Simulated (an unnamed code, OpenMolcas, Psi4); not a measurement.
**InClF2 (SMILES [F][In]([F])[Cl]): methods side by side**

The species is InClF2 (4 atoms), meant as a singlet with charge 0. As SMILES, `[F][In]([F])[Cl]`. The coordinates come from a PBE0-D4/def2-TZVP relaxation.

Quantity: the vertical energy of the triplet above the singlet, in eV. The values are calculated.

| level | kind | program | value (eV) | CPU time (all runs) |
| --- | --- | --- | --- | --- |
| BLYP/def2-SVP (core potential) | GGA | Psi4 | 4.44 | – |
| TPSS/def2-SVP (core potential) | meta-GGA | OpenMolcas | 4.65 | – |
| TPSSh/def2-SVP (core potential) | hybrid meta-GGA | Psi4 | 4.90 | – |
| PBE-QIDH/def2-SVP (core potential) | double hybrid | unnamed code | 5.72 | 49 s |
| RPA@PBE0/def2-SVP (core potential) | RPA | unnamed code | 5.38 | 43 s |
| MP3/def2-SVP (core potential) | perturbation theory | Psi4 | 5.83 | – |
| BCCD(T)/def2-SVP (core potential) | coupled cluster or CI | unnamed code | 5.75 | 78 s |
| CCSD/def2-SVP (core potential) | coupled cluster or CI | Psi4 | 5.76 | – |

Spin-orbit coupling is left out. The values span 4.44 to 5.83 eV. A triplet this far above the singlet is often a Rydberg-like or dissociative state; sets without diffuse functions put Rydberg states too high. In the correlated wave-function rows the outer d shell of In is correlated, in sets not made for it. Times are those of the runs behind each value, whatever else they computed, on shared processors of several kinds: orders of magnitude only.

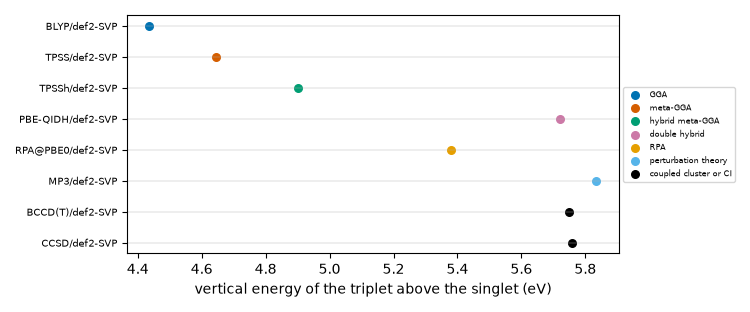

The values of the table, level by level.

Hardware used for the timed run behind this: one thread of Intel Xeon at 2.5 GHz (Skylake/Cascade Lake). The host was shared with other jobs.
